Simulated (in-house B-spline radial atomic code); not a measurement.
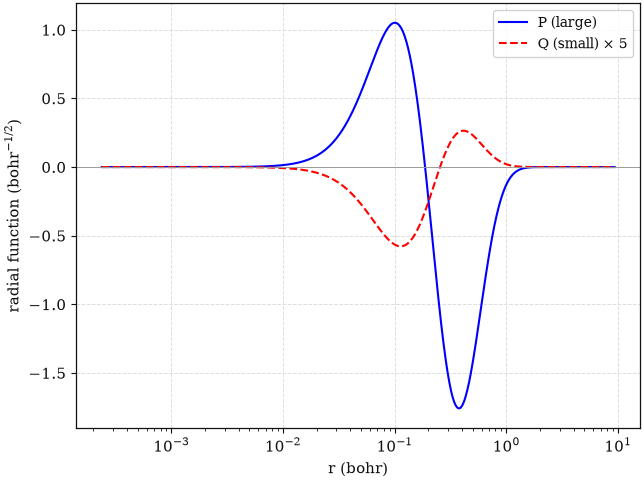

The Po¹⁹⁺ ion; electrons: [Kr] 4d9 4f14 5s2 5p3 7f1 (open shells shared over both j by 2j + 1). The calculation used an in-house B-spline radial code at this level: Dirac-Hartree-Fock, average of configuration, Fermi nucleus, basis-set limit.

The plot shows the large and small radial components of one occupied spinor.

Question: Which spinor (n, l, j) is it?

Answer: It is 4d5/2. The spinor has κ = −3: the large component has l = 2 and 1 radial node (r = 0.187 bohr), the small one has l = 3. The small component carries 0.22 % of the norm; ⟨r⟩ = 0.411 bohr and the eigenvalue is −945.1 eV. The nodes of P give n − l − 1 and its extent picks the shell; Q has as many nodes as P for κ < 0 and one more for κ > 0.

Time and hardware: the run behind this took 1.6 s of wall time on one thread (processor not recorded).
